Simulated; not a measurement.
# The series with 62 electrons, Sm to Ra²⁶⁺

Aim: how levels and radii change as the nucleus grows at a fixed number of electrons, all in [Xe] 4f6 6s2.

Program: a radial shooting solver on a logarithmic mesh, Libxc functionals. Level of theory: scalar-relativistic Kohn-Sham, PBE, spin-polarised, spherical densities, finite nucleus; open shells are filled with parallel spins first. These are calculated values, not measurements, unless marked.

### 1 What is computed

* electrons: 62
* ions: Sm, Gd²⁺, Dy⁴⁺, Er⁶⁺, Yb⁸⁺, Hf¹⁰⁺, W¹²⁺, Os¹⁴⁺, Pt¹⁶⁺, Hg¹⁸⁺, Pb²⁰⁺, Po²²⁺, Rn²⁴⁺, Ra²⁶⁺
* configuration: [Xe] 4f6 6s2

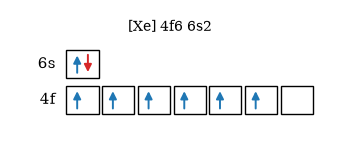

Occupation of the outer shells (arrows by Hund's rule).

In the logs a row gives level, spin channel, occupation and eigenvalue; Etot, Ekin, Encl (electron-nucleus), Eh (Hartree) and Exc are energies, all in hartree; err is the last residual, it the number of iterations.

### 2 Sm

Input:

```text
Z 62
configuration [Xe] 4f6 6s2
relativity scalar-relativistic
functional pbe,pbe
spin polarised
nucleus finite rms 5.0819 fm
c 137.035999084
```

Output:

```text
1s      1   1.0000       -1715.14618226
2s      1   1.0000        -280.24737362
2p      1   3.0000        -250.00496801
3s      1   1.0000         -61.39974208
3p      1   3.0000         -51.94327721
3d      1   5.0000         -39.12973435
4s      1   1.0000         -12.24608763
4p      1   3.0000          -9.13950836
4d      1   5.0000          -4.78019461
4f      1   6.0000          -0.13485301
5s      1   1.0000          -1.62340974
5p      1   3.0000          -0.87920940
6s      1   1.0000          -0.13497658
1s      2   1.0000       -1715.14614147
2s      2   1.0000        -280.24646575
2p      2   3.0000        -250.00436733
3s      2   1.0000         -61.33230975
3p      2   3.0000         -51.87619625
3d      2   5.0000         -39.07817571
4s      2   1.0000         -12.07572280
4p      2   3.0000          -8.96896758
4d      2   5.0000          -4.60965887
4f      2   0.0000           0.00026396
5s      2   1.0000          -1.52327680
5p      2   3.0000          -0.80451374
6s      2   1.0000          -0.12615162
Etot -10426.749172770915
Ekin 11144.1025530702
Encl -25383.44120736051
Eh 4048.1070870213616
Exc -235.51760550196735
err 9.253894064966159e-10
it 16
```

6s down is the highest filled level (-3.433 eV).

Sizes of the orbitals, from the radial functions (bohr):

```tsv
level	occupation	energy (eV)	<r>	outermost maximum (interpolated)	90 % within	nodes
4d down	5	-125.44	0.6714	0.587	1.01	1
5s up	1	-44.175	1.403	1.26	2.02	4
5s down	1	-41.450	1.426	1.27	2.06	4
5p up	3	-23.925	1.649	1.43	2.42	3
5p down	3	-21.892	1.688	1.45	2.49	3
6s up	1	-3.673	4.274	3.64	6.32	5
4f up	6	-3.670	0.9933	0.614	1.74	0
6s down	1	-3.433	4.419	3.77	6.53	5
```

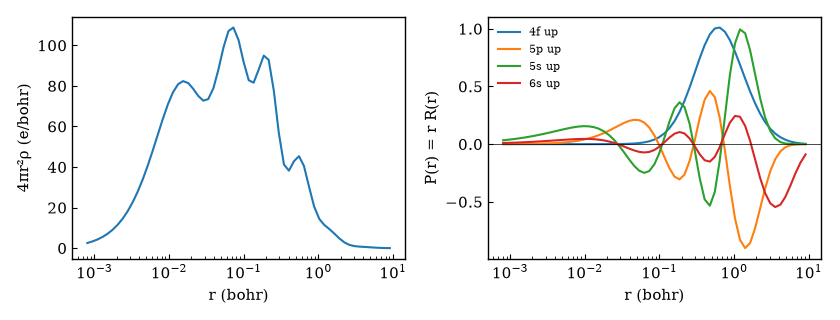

Radial density (left) and radial functions of outer levels (right).

### 3 Gd²⁺

Input:

```text
Z 64
configuration [Xe] 4f6 6s2 5d0 6p0 7s0
relativity scalar-relativistic
functional pbe,pbe
spin polarised
nucleus finite rms 5.1569 fm
c 137.035999084
```

Output:

```text
1s      1   1.0000       -1841.94064332
2s      1   1.0000        -304.98453664
2p      1   3.0000        -271.53449829
3s      1   1.0000         -68.46941650
3p      1   3.0000         -58.10433978
3d      1   5.0000         -44.40417803
4s      1   1.0000         -14.68623911
4p      1   3.0000         -11.26155767
4d      1   5.0000          -6.52042936
4f      1   6.0000          -1.36188365
5s      1   1.0000          -2.72036721
5p      1   3.0000          -1.83861436
6s      1   1.0000          -0.67145505
5d      1   0.0000          -0.77049552
6p      1   0.0000          -0.48393158
7s      1   0.0000          -0.26699193
1s      2   1.0000       -1841.94061126
2s      2   1.0000        -304.98282065
2p      2   3.0000        -271.53330141
3s      2   1.0000         -68.37987635
3p      2   3.0000         -58.01523196
3d      2   5.0000         -44.33589527
4s      2   1.0000         -14.47981884
4p      2   3.0000         -11.05713124
4d      2   5.0000          -6.31890385
4f      2   0.0000          -1.17860936
5s      2   1.0000          -2.62238079
5p      2   3.0000          -1.76681490
6s      2   1.0000          -0.65917401
5d      2   0.0000          -0.73928659
6p      2   0.0000          -0.47591103
7s      2   0.0000          -0.26427878
Etot -11269.353435389548
Ekin 12099.511122269527
Encl -27428.585255206497
Eh 4307.498017592942
Exc -247.7773200455194
err 1.965584661132892e-09
it 15
```

6s down is the highest filled level (-17.937 eV).

### 4 Dy⁴⁺

Input:

```text
Z 66
configuration [Xe] 4f6 6s2 5d0 6p0 7s0
relativity scalar-relativistic
functional pbe,pbe
spin polarised
nucleus finite rms 5.2218 fm
c 137.035999084
```

Output:

```text
1s      1   1.0000       -1974.53612232
2s      1   1.0000        -331.36002813
2p      1   3.0000        -294.36656069
3s      1   1.0000         -76.30662283
3p      1   3.0000         -64.94818144
3d      1   5.0000         -50.31562802
4s      1   1.0000         -17.61186909
4p      1   3.0000         -13.83739664
4d      1   5.0000          -8.69067720
4f      1   6.0000          -3.01717092
5s      1   1.0000          -4.11177041
5p      1   3.0000          -3.07166065
6s      1   1.0000          -1.40298678
5d      1   0.0000          -1.74941108
6p      1   0.0000          -1.11977659
7s      1   0.0000          -0.68526165
1s      2   1.0000       -1974.53611073
2s      2   1.0000        -331.35747964
2p      2   3.0000        -294.36474085
3s      2   1.0000         -76.19642527
3p      2   3.0000         -64.83840806
3d      2   5.0000         -50.23171865
4s      2   1.0000         -17.37754181
4p      2   3.0000         -13.60735175
4d      2   5.0000          -8.46576649
4f      2   0.0000          -2.80498726
5s      2   1.0000          -4.01569288
5p      2   3.0000          -3.00073003
6s      2   1.0000          -1.38695576
5d      2   0.0000          -1.71267947
6p      2   0.0000          -1.10780594
7s      2   0.0000          -0.68032482
Etot -12150.923351539763
Ekin 13108.26121006474
Encl -29557.12443183801
Eh 4557.856406664505
Exc -259.91653643100176
err 1.1033687702684968e-08
it 15
```

Highest occupied level: 6s down at -37.741 eV.

### 5 Er⁶⁺

Input:

```text
Z 68
configuration [Xe] 4f6 6s2 5d0 6p0 7s0
relativity scalar-relativistic
functional pbe,pbe
spin polarised
nucleus finite rms 5.2516 fm
c 137.035999084
```

Output:

```text
1s      1   1.0000       -2113.00176994
2s      1   1.0000        -359.33143006
2p      1   3.0000        -318.42519343
3s      1   1.0000         -84.82913914
3p      1   3.0000         -72.38394958
3d      1   5.0000         -56.77098999
4s      1   1.0000         -20.93178540
4p      1   3.0000         -16.77433447
4d      1   5.0000         -11.20092629
4f      1   6.0000          -5.01485749
5s      1   1.0000          -5.73898434
5p      1   3.0000          -4.52545395
6s      1   1.0000          -2.29702330
5d      1   0.0000          -2.94938867
6p      1   0.0000          -1.91608707
7s      1   0.0000          -1.22719137
1s      2   1.0000       -2113.00177637
2s      2   1.0000        -359.32803940
2p      2   3.0000        -318.42272816
3s      2   1.0000         -84.69907453
3p      2   3.0000         -72.25418011
3d      2   5.0000         -56.67198217
4s      2   1.0000         -20.67392373
4p      2   3.0000         -16.52297709
4d      2   5.0000         -10.95617127
4f      2   0.0000          -4.77684419
5s      2   1.0000          -5.64327208
5p      2   3.0000          -4.45382564
6s      2   1.0000          -2.27754373
5d      2   0.0000          -2.90763044
6p      2   0.0000          -1.90073565
7s      2   0.0000          -1.22026533
Etot -13071.845539469023
Ekin 14172.274245179711
Encl -31776.414766670314
Eh 4804.34193555379
Exc -272.04695353220774
err 5.65514230726916e-09
it 15
```

Highest occupied level: 6s down at -61.975 eV.

### 6 Yb⁸⁺

Input:

```text
Z 70
configuration [Xe] 4f6 6s2 5d0 6p0 7s0
relativity scalar-relativistic
functional pbe,pbe
spin polarised
nucleus finite rms 5.3108 fm
c 137.035999084
```

Output:

```text
1s      1   1.0000       -2257.45550391
2s      1   1.0000        -388.91398093
2p      1   3.0000        -343.69067182
3s      1   1.0000         -94.01571960
3p      1   3.0000         -80.38130850
3d      1   5.0000         -63.73712016
4s      1   1.0000         -24.61572086
4p      1   3.0000         -20.03971745
4d      1   5.0000         -14.01921770
4f      1   6.0000          -7.32218429
5s      1   1.0000          -7.58354273
5p      1   3.0000          -6.18221193
6s      1   1.0000          -3.34122172
5d      1   0.0000          -4.35020900
6p      1   0.0000          -2.85822601
7s      1   0.0000          -1.88132024
1s      2   1.0000       -2257.45552587
2s      2   1.0000        -388.90974310
2p      2   3.0000        -343.68754017
3s      2   1.0000         -93.86639225
3p      2   3.0000         -80.23199965
3d      2   5.0000         -63.62334912
4s      2   1.0000         -24.33706594
4p      2   3.0000         -19.76970505
4d      2   5.0000         -13.75666439
4f      2   0.0000          -7.06000292
5s      2   1.0000          -7.48694583
5p      2   3.0000          -6.10888086
6s      2   1.0000          -3.31853142
5d      2   0.0000          -4.30352224
6p      2   0.0000          -2.83980623
7s      2   0.0000          -1.87253950
Etot -14032.60262767707
Ekin 15293.608267551352
Encl -34090.81273587736
Eh 5048.813698817687
Exc -284.2118581687468
err 3.5960063354927083e-09
it 15
```

The top filled level is 6s down, -90.302 eV.

### 7 Hf¹⁰⁺

Input:

```text
Z 72
configuration [Xe] 4f6 6s2 5d0 6p0 7s0
relativity scalar-relativistic
functional pbe,pbe
spin polarised
nucleus finite rms 5.347 fm
c 137.035999084
```

Output:

```text
1s      1   1.0000       -2408.06206046
2s      1   1.0000        -420.14436997
2p      1   3.0000        -370.15821908
3s      1   1.0000        -103.86300195
3p      1   3.0000         -88.92621458
3d      1   5.0000         -71.19685095
4s      1   1.0000         -28.65053270
4p      1   3.0000         -23.61728236
4d      1   5.0000         -17.12916203
4f      1   6.0000          -9.92135727
5s      1   1.0000          -9.63719537
5p      1   3.0000          -8.03296514
6s      1   1.0000          -4.52928620
5d      1   0.0000          -5.94118703
6p      1   0.0000          -3.93837395
7s      1   0.0000          -2.64174848
1s      2   1.0000       -2408.06209618
2s      2   1.0000        -420.13928343
2p      2   3.0000        -370.15440066
3s      2   1.0000        -103.69494364
3p      2   3.0000         -88.75772529
3d      2   5.0000         -71.06855463
4s      2   1.0000         -28.35289250
4p      2   3.0000         -23.33036721
4d      2   5.0000         -16.85011387
4f      2   0.0000          -9.63607096
5s      2   1.0000          -9.53877858
5p      2   3.0000          -7.95726700
6s      2   1.0000          -4.50354258
5d      2   0.0000          -5.88960348
6p      2   0.0000          -3.91707224
7s      2   0.0000          -2.63119749
Etot -15033.810752761636
Ekin 16474.810616182083
Encl -36504.45252656629
Eh 5292.2687612544905
Exc -296.43760363192166
err 2.0219640147350864e-09
it 15
```

The top filled level is 6s down, -122.55 eV.

### 8 W¹²⁺

Input:

```text
Z 74
configuration [Xe] 4f6 6s2 5d0 6p0 7s0
relativity scalar-relativistic
functional pbe,pbe
spin polarised
nucleus finite rms 5.3658 fm
c 137.035999084
```

Output:

```text
1s      1   1.0000       -2564.99673086
2s      1   1.0000        -453.06878076
2p      1   3.0000        -397.82980212
3s      1   1.0000        -114.37563194
3p      1   3.0000         -98.01183820
3d      1   5.0000         -79.13996860
4s      1   1.0000         -33.03071023
4p      1   3.0000         -27.49795790
4d      1   5.0000         -20.52108366
4f      1   6.0000         -12.80130359
5s      1   1.0000         -11.89606616
5p      1   3.0000         -10.07253557
6s      1   1.0000          -5.85773348
5d      1   0.0000          -7.71575524
6p      1   0.0000          -5.15180101
7s      1   0.0000          -3.50508904
1s      2   1.0000       -2564.99677904
2s      2   1.0000        -453.06284809
2p      2   3.0000        -397.82527747
3s      2   1.0000        -114.18934557
3p      2   3.0000         -97.82447584
3d      2   5.0000         -78.99732864
4s      2   1.0000         -32.71530227
4p      2   3.0000         -27.19534075
4d      2   5.0000         -20.22642445
4f      2   0.0000         -12.49366035
5s      2   1.0000         -11.79512105
5p      2   3.0000          -9.99401338
6s      2   1.0000          -5.82903698
5d      2   0.0000          -7.65929706
6p      2   0.0000          -5.12773713
7s      2   0.0000          -3.49282281
Etot -16076.134344058573
Ekin 17718.60528588311
Encl -39021.33139037131
Eh 5535.334666796111
Exc -308.7429063664821
err 2.9769249082217162e-09
it 15
```

Highest occupied level: 6s down at -158.62 eV.

### 9 Os¹⁴⁺

Input:

```text
Z 76
configuration [Xe] 4f6 6s2 5d0 6p0 7s0
relativity scalar-relativistic
functional pbe,pbe
spin polarised
nucleus finite rms 5.4126 fm
c 137.035999084
```

Output:

```text
1s      1   1.0000       -2728.43666756
2s      1   1.0000        -487.73916683
2p      1   3.0000        -426.71117018
3s      1   1.0000        -125.56279620
3p      1   3.0000        -107.63526641
3d      1   5.0000         -87.55993954
4s      1   1.0000         -37.75491042
4p      1   3.0000         -31.67649264
4d      1   5.0000         -24.18880925
4f      1   6.0000         -15.95456403
5s      1   1.0000         -14.35861871
5p      1   3.0000         -12.29777194
6s      1   1.0000          -7.32467241
5d      1   0.0000          -9.66955017
6p      1   0.0000          -6.49546702
7s      1   0.0000          -4.46933877
1s      2   1.0000       -2728.43672719
2s      2   1.0000        -487.73239538
2p      2   3.0000        -426.70592125
3s      2   1.0000        -125.35877559
3p      2   3.0000        -107.42930900
3d      2   5.0000         -87.40310242
4s      2   1.0000         -37.42255539
4p      2   3.0000         -31.35901600
4d      2   5.0000         -23.87916502
4f      2   0.0000         -15.62512313
5s      2   1.0000         -14.25459172
5p      2   3.0000         -12.21609883
6s      2   1.0000          -7.29308516
5d      2   0.0000          -9.60824004
6p      2   0.0000          -6.46872236
7s      2   0.0000          -4.45539358
Etot -17160.264163476222
Ekin 19027.81574262164
Encl -41645.384680417716
Eh 5778.447176426849
Exc -321.1424021069942
err 4.819521654193116e-09
it 15
```

The top filled level is 6s down, -198.45 eV.

(Continued in part 2 of 2.)

Time and hardware: 14 timed runs behind this needed 0.19 to 0.2 s of wall time each (median 0.2 s), on one thread (processor not recorded).
